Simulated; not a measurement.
# Run report: C5H12OZn, geometry relaxation (part 2 of 3)

The same run, continued: C5H12OZn; RKS PBE0-D4/def2-TZVP. The geometry is a transition state displaced along its imaginary mode. The reaction was set up to form Zn1–O4 and C2–C5 and to break Zn1–C2 (atoms counted from 1 in the order of the input); sticks are drawn by distance alone.

Geometry of the input (Å):
```
Zn -0.9072  0.0800  -0.9322
C  -0.4511  -1.4771  0.1314
C  -2.2546  0.3754  -2.4016
O  0.3937  1.5932  -0.2069
C  0.9055  0.8278  0.5874
C  0.4330  0.7339  2.0214
C  2.1736  0.0715  0.2578
H  -1.4005  -1.7009  0.6236
H  -0.2312  -2.2184  -0.6415
H  0.3628  -1.5660  0.9231
H  -1.8418  0.7198  -3.3533
H  -3.0766  1.0450  -2.1331
H  -2.6980  -0.6141  -2.5824
H  0.7133  -0.1804  2.5499
H  -0.6365  0.9065  2.1248
H  0.9654  1.5786  2.4788
H  2.3722  -0.8063  0.8795
H  2.2392  -0.1996  -0.7941
H  2.9389  0.8310  0.4673
```

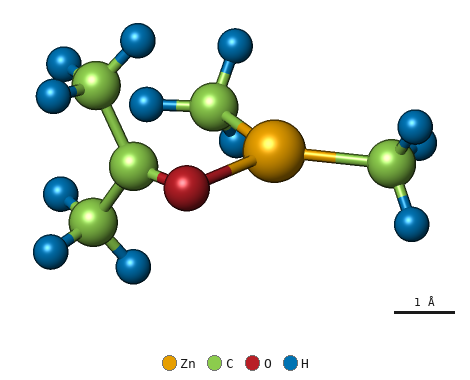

Figure 1. The geometry at step 1 of the log (ball-and-stick view, seen at a tilt).

**What the program printed, continued**
```
relax step  75: F+E_penalty+E_count = -55835.25740876 eV  Δ(F+E_penalty+E_count) = -8.403e-7 eV  max|allowed force component| = 1.630e-2 eV/Å  Δτ_max = 0.0003 Å  (36 SCF iters, accepted)
relax step  76: F+E_penalty+E_count = -55835.25742852 eV  Δ(F+E_penalty+E_count) = -1.977e-5 eV  max|allowed force component| = 3.542e-3 eV/Å  Δτ_max = 0.0063 Å  (35 SCF iters, accepted)
relax step  77: F+E_penalty+E_count = -55835.25744987 eV  Δ(F+E_penalty+E_count) = -2.135e-5 eV  max|allowed force component| = 1.160e-2 eV/Å  Δτ_max = 0.0143 Å  (35 SCF iters, accepted)
relax step  78: F+E_penalty+E_count = -55835.25746498 eV  Δ(F+E_penalty+E_count) = -1.511e-5 eV  max|allowed force component| = 1.906e-2 eV/Å  Δτ_max = 0.0172 Å  (33 SCF iters, accepted)
relax step  79: F+E_penalty+E_count = -55835.25748151 eV  Δ(F+E_penalty+E_count) = -1.653e-5 eV  max|allowed force component| = 1.415e-2 eV/Å  Δτ_max = 0.0104 Å  (35 SCF iters, accepted)
relax step  80: F+E_penalty+E_count = -55835.25749754 eV  Δ(F+E_penalty+E_count) = -1.603e-5 eV  max|allowed force component| = 8.238e-3 eV/Å  Δτ_max = 0.0177 Å  (34 SCF iters, accepted)
relax step  81: F+E_penalty+E_count = -55835.25748193 eV  Δ(F+E_penalty+E_count) = +1.560e-5 eV  max|allowed force component| = 2.487e-2 eV/Å  Δτ_max = 0.0173 Å  (34 SCF iters, rejected (line search))
relax step  82: F+E_penalty+E_count = -55835.25750877 eV  Δ(F+E_penalty+E_count) = -1.123e-5 eV  max|allowed force component| = 4.568e-3 eV/Å  Δτ_max = 0.0084 Å  (35 SCF iters, accepted)
relax step  83: F+E_penalty+E_count = -55835.25751453 eV  Δ(F+E_penalty+E_count) = -5.763e-6 eV  max|allowed force component| = 4.855e-3 eV/Å  Δτ_max = 0.0093 Å  (35 SCF iters, accepted)
relax step  84: F+E_penalty+E_count = -55835.25751931 eV  Δ(F+E_penalty+E_count) = -4.782e-6 eV  max|allowed force component| = 5.795e-3 eV/Å  Δτ_max = 0.0097 Å  (35 SCF iters, accepted)
these checks for a lower state are left out or cut short: starts, cluster_reference, orbital_swaps, neighbouring_geometries, increment
2120 factors; their error is unknown
mean field evaluation 608: about -55834.8658 eV, gradient 1.1e-3 eV
mean field -55834.93609268 eV, -2051.8960551269 hartree, gradient 1.0e-5 eV, S^2 0.000000; 0 other end points of the search recorded, 0 dependent functions left out
the calculation of the forces begins
reference -55834.93613572 eV, -2051.8960567088 hartree; 40, 40 occupied and 266, 266 virtual orbitals, 2120 factors
relax step  85: F+E_penalty+E_count = -55835.25752165 eV  Δ(F+E_penalty+E_count) = -2.335e-6 eV  max|allowed force component| = 3.045e-3 eV/Å  Δτ_max = 0.0086 Å  (35 SCF iters, accepted)
2120 factors; their error is unknown
mean field evaluation 640: about -55834.9361 eV, gradient 1.7e-5 eV
mean field -55834.93609268 eV, -2051.8960551269 hartree, gradient 1.0e-5 eV, S^2 0.000000; 1 other end points of the search recorded, 0 dependent functions left out
the calculation of the forces begins
reference -55834.93613572 eV, -2051.8960567088 hartree; 40, 40 occupied and 266, 266 virtual orbitals, 2120 factors
Total energy: -55835.25756469 eV, -2051.9078690055 hartree
Atom 0 at    -1.232724    -0.968380    -1.129753 Å, force     0.002653    -0.000251    -0.000767 eV/Å
Atom 1 at    -0.923349    -2.681915    -0.235261 Å, force    -0.001305     0.000865    -0.000825 eV/Å
Atom 2 at    -1.596015     0.516686    -2.353798 Å, force    -0.000969    -0.000719     0.000899 eV/Å
Atom 3 at    -0.560142     0.379733     0.760640 Å, force     0.003045     0.000267     0.000429 eV/Å
Atom 4 at     0.553568     0.779057     1.022616 Å, force    -0.002555    -0.000046    -0.001549 eV/Å
Atom 5 at     0.835864     1.502145     2.304036 Å, force     0.001211     0.001698     0.002555 eV/Å
Atom 6 at     1.710314     0.554703     0.092656 Å, force    -0.000052     0.001294    -0.000018 eV/Å
Atom 7 at    -1.442867    -2.708041     0.727093 Å, force    -0.000337    -0.000439     0.000886 eV/Å
Atom 8 at    -1.263857    -3.536753    -0.824741 Å, force    -0.000187    -0.000306     0.000125 eV/Å
Atom 9 at     0.143057    -2.827397    -0.032525 Å, force     0.000137     0.000398    -0.000090 eV/Å
Atom 10 at    -0.672252     1.025494    -2.648949 Å, force     0.000043    -0.000323     0.000308 eV/Å
Atom 11 at    -2.233059     1.260651    -1.866429 Å, force    -0.000189     0.000313    -0.000366 eV/Å
Atom 12 at    -2.096505     0.194221    -3.270274 Å, force    -0.000165     0.000188    -0.000275 eV/Å
Atom 13 at     1.708877     1.071058     2.801586 Å, force    -0.002381     0.000908    -0.001144 eV/Å
Atom 14 at    -0.031223     1.467939     2.960424 Å, force     0.001859     0.000184    -0.000983 eV/Å
Atom 15 at     1.084362     2.544209     2.079179 Å, force    -0.000654    -0.002789     0.000751 eV/Å
Atom 16 at     2.211067    -0.372277     0.391638 Å, force     0.000215     0.000073    -0.000150 eV/Å
Atom 17 at     1.359945     0.439961    -0.932565 Å, force     0.000104    -0.000366    -0.000045 eV/Å
Atom 18 at     2.444943     1.358907     0.154426 Å, force    -0.000476    -0.000949     0.000260 eV/Å
Dipole moment:     0.723818     0.440837     0.465538 e Å
```

**Trajectory as extended XYZ (Å, eV, eV/Å), 26 of the 85 frames kept, from step=1 to step=85**
```
19
Properties=species:S:1:pos:R:3:forces:R:3 step=1 energy=-55834.35393
Zn   -0.9072    0.0800   -0.9322   -1.0725   0.1982  -1.1712
C    -0.4511   -1.4771    0.1314    1.1728  -0.5930   1.3003
C    -2.2546    0.3754   -2.4016    0.2083  -0.0597   0.2310
O     0.3937    1.5932   -0.2069   -0.1753   0.9619  -0.5263
C     0.9055    0.8278    0.5874    0.4785  -1.6489   1.0892
C     0.4330    0.7339    2.0214    0.3858   0.5401  -0.1339
C     2.1736    0.0715    0.2578    0.1011   0.6272   0.1802
H    -1.4005   -1.7009    0.6236   -0.0313  -0.4023  -0.0135
H    -0.2312   -2.2184   -0.6415   -0.1666  -0.3218   0.1622
H     0.3628   -1.5660    0.9231   -1.1593   0.0456  -1.1150
H    -1.8418    0.7198   -3.3533    0.0936   0.0524   0.0876
H    -3.0766    1.0450   -2.1331    0.1074   0.0497   0.0745
H    -2.6980   -0.6141   -2.5824    0.0773   0.1055   0.0398
H     0.7133   -0.1804    2.5499    0.0649   0.1408  -0.2676
H    -0.6365    0.9065    2.1248    0.0161   0.0985  -0.1276
H     0.9654    1.5786    2.4788   -0.1364  -0.0127   0.3438
H     2.3722   -0.8063    0.8795   -0.1889   0.2724  -0.0260
H     2.2392   -0.1996   -0.7941   -0.0794   0.1324  -0.0270
H     2.9389    0.8310    0.4673    0.3039  -0.1863  -0.1005
19
Properties=species:S:1:pos:R:3:forces:R:3 step=4 energy=-55834.95046
Zn   -1.1047   -0.2814   -0.9948   -0.3067  -0.4149  -0.1404
C    -0.6078   -1.8643    0.1303   -0.3231  -0.0141  -0.2760
C    -2.2372    0.4750   -2.4245   -0.0422  -0.0757  -0.0972
O     0.2601    1.4057   -0.2742    1.1311  -0.8984   1.4540
C     0.9578    0.8776    0.6163   -0.9126   0.9169  -1.2561
C     0.5120    0.9072    2.0482   -0.0037   0.0639  -0.1870
C     2.2724    0.2406    0.2729   -0.1616   0.1235  -0.0353
H    -1.4985   -2.1834    0.6895    0.0823   0.0963  -0.0132
H    -0.3793   -2.7012   -0.5438    0.0391   0.1082   0.0335
H     0.2086   -1.7993    0.8433    0.1800   0.0794   0.1260
H    -1.6580    0.9236   -3.2447   -0.0909  -0.1659   0.1649
H    -2.9183    1.2515   -2.0519    0.0762  -0.1648  -0.0159
H    -2.8440   -0.3598   -2.8307    0.2213   0.4415   0.0978
H     0.8447    0.0181    2.5819   -0.0037   0.0065   0.0650
H    -0.5744    0.9980    2.0915    0.0871   0.0106   0.0138
H     0.9467    1.7878    2.5395    0.0236  -0.0868  -0.0602
H     2.4920   -0.5933    0.9377    0.0630  -0.0207   0.0020
H     2.2580   -0.0900   -0.7668    0.0238   0.0361   0.0760
H     3.0699    0.9875    0.3803   -0.0831  -0.0416   0.0482
19
Properties=species:S:1:pos:R:3:forces:R:3 step=8 energy=-55835.17084
Zn   -1.3794   -0.6003   -1.1397   -0.0245  -0.0233  -0.0206
C    -0.7242   -2.0030    0.0724   -0.0291  -0.0055  -0.0233
C    -2.2991    0.4730   -2.4869   -0.0088  -0.0249   0.0006
O     0.1805    1.1167   -0.2524   -0.0094  -0.0747   0.0328
C     0.9544    0.8188    0.6327    0.0385   0.1639  -0.0462
C     0.5849    0.9736    2.0776   -0.0068   0.0221   0.0414
C     2.3366    0.3250    0.3235    0.0489   0.0030  -0.0052
H    -1.5051   -2.3094    0.7749   -0.0132  -0.0076  -0.0010
H    -0.4306   -2.8957   -0.4871   -0.0133  -0.0252  -0.0096
H     0.1415   -1.6976    0.6652    0.0046   0.0008  -0.0051
H    -1.5897    0.9282   -3.1841    0.0053  -0.0179   0.0310
H    -2.8694    1.2834   -2.0230    0.0213  -0.0180   0.0090
H    -2.9973   -0.1383   -3.0670    0.0126   0.0356   0.0025
H     0.8789    0.0943    2.6547   -0.0080   0.0023  -0.0047
H    -0.4848    1.1513    2.1774    0.0271   0.0102  -0.0107
H     1.1289    1.8287    2.4953   -0.0041  -0.0385  -0.0149
H     2.5988   -0.5318    0.9480   -0.0053   0.0035  -0.0077
H     2.4172    0.0639   -0.7307   -0.0051   0.0242   0.0239
H     3.0578    1.1193    0.5493   -0.0308  -0.0300   0.0079
19
Properties=species:S:1:pos:R:3:forces:R:3 step=11 energy=-55835.20120
Zn   -1.4650   -0.7658   -1.1836   -0.0103   0.0538  -0.0194
C    -0.8393   -2.1857    0.0079    0.0710  -0.0970   0.0828
C    -2.2761    0.4530   -2.4689   -0.0360   0.0008  -0.0433
O     0.1400    0.9872   -0.2345    0.1242  -0.0609   0.1442
C     0.9657    0.8508    0.6433   -0.0423  -0.0304  -0.0456
C     0.6260    1.0724    2.0906    0.0082   0.0639  -0.0614
C     2.3825    0.4461    0.3413   -0.0495   0.0856  -0.0225
H    -1.5600   -2.3689    0.8160    0.0916   0.0193  -0.0867
H    -0.7057   -3.1337   -0.5298   -0.0188   0.1188   0.0807
H     0.1229   -1.9304    0.4721   -0.1311  -0.0644  -0.0644
H    -1.5005    0.8965   -3.1008   -0.0187  -0.0150   0.0040
H    -2.7763    1.2744   -1.9463    0.0079  -0.0230  -0.0045
H    -3.0116   -0.0303   -3.1203    0.0537   0.0222   0.0455
H     0.8458    0.1706    2.6694   -0.0127   0.0073  -0.0168
H    -0.4241    1.3391    2.1991    0.0262  -0.0134  -0.0080
H     1.2543    1.8719    2.4972   -0.0255  -0.0356   0.0061
H     2.6445   -0.4551    0.9031   -0.0117   0.0111  -0.0136
H     2.5101    0.2723   -0.7262   -0.0126   0.0027   0.0353
H     3.0669    1.2356    0.6704   -0.0135  -0.0459  -0.0124
19
Properties=species:S:1:pos:R:3:forces:R:3 step=14 energy=-55835.20799 accepted=F
Zn   -1.4529   -0.7581   -1.1967    0.0334   0.0091  -0.0157
C    -0.8294   -2.1967   -0.0234    0.0668  -0.2569   0.2438
C    -2.2679    0.4503   -2.4898   -0.0262  -0.0003  -0.0088
O     0.1177    0.9123   -0.1960    0.0015   0.0645  -0.0120
C     0.9599    0.8479    0.6717   -0.0348  -0.2623   0.0508
C     0.6194    1.0802    2.1147    0.0214   0.1033  -0.0085
C     2.3804    0.4757    0.3598    0.0229   0.1028  -0.0145
H    -1.3716   -2.1783    0.9422    0.2215  -0.0196  -0.3439
H    -0.9974   -3.1907   -0.4757    0.0607   0.3184   0.1822
H     0.2505   -2.1088    0.1958   -0.3569  -0.0418  -0.0767
H    -1.5012    0.8874   -3.1361   -0.0035  -0.0077   0.0068
H    -2.7669    1.2748   -1.9720    0.0004  -0.0031  -0.0086
H    -3.0064   -0.0446   -3.1267    0.0155   0.0127   0.0131
H     0.8329    0.1773    2.6945   -0.0012   0.0022  -0.0274
H    -0.4316    1.3436    2.2177    0.0158   0.0003  -0.0019
H     1.2464    1.8769    2.5263   -0.0168  -0.0169   0.0156
H     2.6600   -0.4255    0.9136   -0.0239   0.0124  -0.0016
H     2.5015    0.3054   -0.7085   -0.0029   0.0078   0.0176
H     3.0565    1.2709    0.6887    0.0063  -0.0250  -0.0102
19
Properties=species:S:1:pos:R:3:forces:R:3 step=18 energy=-55835.22547
Zn   -1.4108   -0.7718   -1.2447   -0.0034  -0.0046  -0.0020
C    -0.7956   -2.2096   -0.0645    0.0319  -0.0805   0.0995
C    -2.2173    0.4308   -2.5510    0.0002  -0.0028  -0.0010
O    -0.0280    0.8837   -0.0399    0.0120   0.0304   0.0558
C     0.8843    0.8406    0.7563    0.0002  -0.0575  -0.0465
C     0.6651    1.1202    2.2140   -0.0175   0.0125  -0.0190
C     2.2771    0.4751    0.3325   -0.0047   0.0049   0.0159
H    -1.1762   -2.0553    0.9558    0.0700  -0.0243  -0.1486
H    -1.1329   -3.1998   -0.3957    0.0525   0.1239   0.0518
H     0.3019   -2.2326   -0.0103   -0.1425  -0.0116  -0.0092
H    -1.4547    0.8419   -3.2190    0.0008  -0.0004   0.0044
H    -2.6938    1.2733   -2.0414    0.0031  -0.0009  -0.0038
H    -2.9731   -0.0618   -3.1679    0.0024   0.0014   0.0019
H     0.8630    0.2099    2.7886    0.0039  -0.0013  -0.0074
H    -0.3612    1.4398    2.3842    0.0131   0.0065   0.0088
H     1.3644    1.8798    2.5731   -0.0112  -0.0028  -0.0032
H     2.5793   -0.4510    0.8312   -0.0073   0.0065   0.0038
H     2.3235    0.3395   -0.7462   -0.0068   0.0045   0.0063
H     2.9852    1.2473    0.6449    0.0033  -0.0041  -0.0075
19
Properties=species:S:1:pos:R:3:forces:R:3 step=21 energy=-55835.23168
Zn   -1.3828   -0.7628   -1.2638    0.0172   0.0112   0.0183
C    -0.7285   -2.1822   -0.0828   -0.0130  -0.0206  -0.0160
C    -2.2008    0.4263   -2.5734   -0.0052  -0.0024  -0.0089
O    -0.1036    0.9366    0.0278    0.0312  -0.0178  -0.0114
C     0.8343    0.8463    0.7891   -0.0338   0.0346   0.0317
C     0.6756    1.1401    2.2522    0.0135  -0.0002   0.0004
C     2.1961    0.4209    0.3246   -0.0064   0.0117  -0.0163
H    -1.0315   -1.9875    0.9515    0.0110  -0.0011  -0.0141
H    -1.1168   -3.1660   -0.3610    0.0155   0.0095   0.0186
H     0.3648   -2.2423   -0.1043   -0.0166   0.0007  -0.0036
H    -1.4428    0.8384   -3.2458    0.0012  -0.0010  -0.0004
H    -2.6807    1.2687   -2.0673    0.0003  -0.0004   0.0010
H    -2.9548   -0.0752   -3.1855    0.0036   0.0036  -0.0001
H     0.8827    0.2321    2.8268   -0.0011   0.0018   0.0049
H    -0.3367    1.4810    2.4601    0.0103   0.0001  -0.0009
H     1.4007    1.8916    2.5765   -0.0049  -0.0053  -0.0048
H     2.4812   -0.5060    0.8304    0.0016  -0.0064  -0.0019
H     2.2007    0.2675   -0.7529   -0.0016  -0.0036   0.0097
H     2.9428    1.1725    0.5977   -0.0228  -0.0144  -0.0064
19
Properties=species:S:1:pos:R:3:forces:R:3 step=25 energy=-55835.24137
Zn   -1.3224   -0.7764   -1.2778    0.0738  -0.0092  -0.0195
C    -0.6377   -2.2690   -0.2033   -0.0005  -0.0069   0.0329
C    -2.1030    0.4514   -2.5789   -0.0227  -0.0001   0.0110
O    -0.3332    0.8946    0.2717    0.1661  -0.0186   0.1505
C     0.6985    0.8499    0.9100   -0.1373   0.0403  -0.0683
C     0.7493    1.3054    2.3426    0.0341   0.0245  -0.0533
C     1.9739    0.3259    0.3175    0.0418   0.0260  -0.0432
H    -0.8084   -2.0834    0.8628   -0.0003  -0.0123  -0.0306
H    -1.1185   -3.2186   -0.4541    0.0003   0.0128   0.0027
H     0.4405   -2.4075   -0.3449   -0.0436   0.0263  -0.0110
H    -1.3282    0.8930   -3.2139   -0.0021  -0.0138   0.0201
H    -2.6090    1.2722   -2.0628   -0.0022   0.0000  -0.0097
H    -2.8295   -0.0373   -3.2338    0.0092   0.0101   0.0092
H     1.0005    0.4534    2.9838    0.0057   0.0338  -0.0289
H    -0.2143    1.7136    2.6443    0.0374  -0.0030  -0.0227
H     1.5392    2.0531    2.4823   -0.0899  -0.0841  -0.0157
H     2.3017   -0.5548    0.8787   -0.0015   0.0220  -0.0245
H     1.8313    0.0595   -0.7308    0.0107   0.0209   0.1042
H     2.7695    1.0750    0.4064   -0.0790  -0.0686  -0.0031
19
Properties=species:S:1:pos:R:3:forces:R:3 step=28 energy=-55835.24814
Zn   -1.2877   -0.8151   -1.2668   -0.0002   0.0133   0.0046
C    -0.6575   -2.3889   -0.2785   -0.0592  -0.0076  -0.0158
C    -2.0281    0.4947   -2.5144    0.0029   0.0013  -0.0444
O    -0.4308    0.7550    0.4056    0.1396  -0.0024   0.1252
C     0.6469    0.8204    0.9595   -0.0749   0.0796  -0.0709
C     0.7845    1.4297    2.3258   -0.0009  -0.0430  -0.0064
C     1.9012    0.2998    0.3237    0.0188  -0.0369  -0.0056
H    -0.8722   -2.2850    0.7901    0.0076  -0.0014  -0.0234
H    -1.1304   -3.3130   -0.6248    0.0284   0.0322   0.0162
H     0.4239   -2.5150   -0.3892    0.0186  -0.0154   0.0065
H    -1.2289    1.0077   -3.0627   -0.0487  -0.0321   0.0384
H    -2.5935    1.2586   -1.9710    0.0172  -0.0293  -0.0213
H    -2.6949    0.0376   -3.2526    0.0334   0.0394   0.0380
H     1.1082    0.6589    3.0350   -0.0103   0.0475  -0.0431
H    -0.1674    1.8443    2.6500   -0.0067   0.0032   0.0096
H     1.5556    2.2065    2.3271   -0.0416  -0.0465  -0.0091
H     2.3032   -0.5197    0.9290   -0.0081   0.0300  -0.0314
H     1.7022   -0.0588   -0.6850    0.0185   0.0031   0.0334
H     2.6658    1.0824    0.2990   -0.0343  -0.0350  -0.0004
19
Properties=species:S:1:pos:R:3:forces:R:3 step=31 energy=-55835.25094
Zn   -1.2756   -0.8337   -1.2580   -0.0192  -0.0076   0.0105
C    -0.6783   -2.4431   -0.3090    0.0150  -0.0033   0.0071
C    -1.9905    0.5172   -2.4756    0.0142   0.0116  -0.0224
O    -0.4600    0.6877    0.4650    0.0142   0.0019   0.0009
C     0.6331    0.8101    0.9733   -0.0120   0.0096   0.0077
C     0.7927    1.4820    2.3056    0.0193  -0.0140   0.0075
C     1.8793    0.2885    0.3216    0.0115  -0.0074  -0.0007
H    -0.9375   -2.3793    0.7530    0.0022   0.0009  -0.0217
H    -1.1285   -3.3565   -0.7070    0.0037   0.0131   0.0021
H     0.4087   -2.5633   -0.3741   -0.0166  -0.0009   0.0012
H    -1.1793    1.0774   -2.9533   -0.0230  -0.0125   0.0136
H    -2.6011    1.2377   -1.9227    0.0079  -0.0125  -0.0092
H    -2.6080    0.0883   -3.2697    0.0133   0.0106   0.0191
H     1.1772    0.7586    3.0322   -0.0053   0.0196  -0.0155
H    -0.1640    1.8701    2.6490    0.0044   0.0004  -0.0004
H     1.5284    2.2888    2.2445   -0.0181  -0.0131  -0.0036
H     2.3203   -0.4894    0.9524   -0.0019   0.0093  -0.0101
H     1.6597   -0.1263   -0.6601    0.0037   0.0038   0.0124
H     2.6232    1.0850    0.2329   -0.0131  -0.0096   0.0015
19
Properties=species:S:1:pos:R:3:forces:R:3 step=35 energy=-55835.25212
Zn   -1.2797   -0.8536   -1.2437    0.0031   0.0012  -0.0035
C    -0.7014   -2.4909   -0.3332   -0.0011  -0.0002   0.0047
C    -1.9553    0.5354   -2.4413    0.0002   0.0017  -0.0007
O    -0.4804    0.6319    0.5114    0.0257   0.0051   0.0104
C     0.6219    0.7975    0.9867   -0.0158   0.0045   0.0010
C     0.7991    1.5220    2.2889   -0.0092  -0.0139  -0.0130
C     1.8642    0.2842    0.3210   -0.0052  -0.0029   0.0012
H    -0.9888   -2.4622    0.7224    0.0003  -0.0003  -0.0049
H    -1.1380   -3.3914   -0.7729    0.0019   0.0022   0.0009
H     0.3870   -2.6057   -0.3727   -0.0050   0.0002  -0.0019
H    -1.1306    1.1222   -2.8589   -0.0066  -0.0055   0.0048
H    -2.5990    1.2272   -1.8899    0.0028  -0.0037  -0.0059
H    -2.5312    0.1316   -3.2779    0.0035   0.0042   0.0047
H     1.2424    0.8462    3.0261    0.0042  -0.0024   0.0024
H    -0.1609    1.8820    2.6525   -0.0012   0.0030   0.0053
H     1.4938    2.3573    2.1695   -0.0002   0.0064  -0.0048
H     2.3430   -0.4575    0.9669    0.0025   0.0000   0.0007
H     1.6309   -0.1724   -0.6384    0.0008  -0.0005   0.0002
H     2.5829    1.0962    0.1836   -0.0006   0.0007  -0.0015
```

Time and hardware: the PBE0-D4/def2-TZVP run behind this (19 atoms in its input) needed 3.9 min (wall time) on one NVIDIA H100 GPU, with 5 threads of AMD EPYC 7R13. Command: `dft run in.yaml --threads 5 --pin off --events-out ev --progress --plain --max-ram 66560MiB --backend cuda --devices 0, --max-vram 37GiB`. The host and GPU were shared, and the program was a development build.
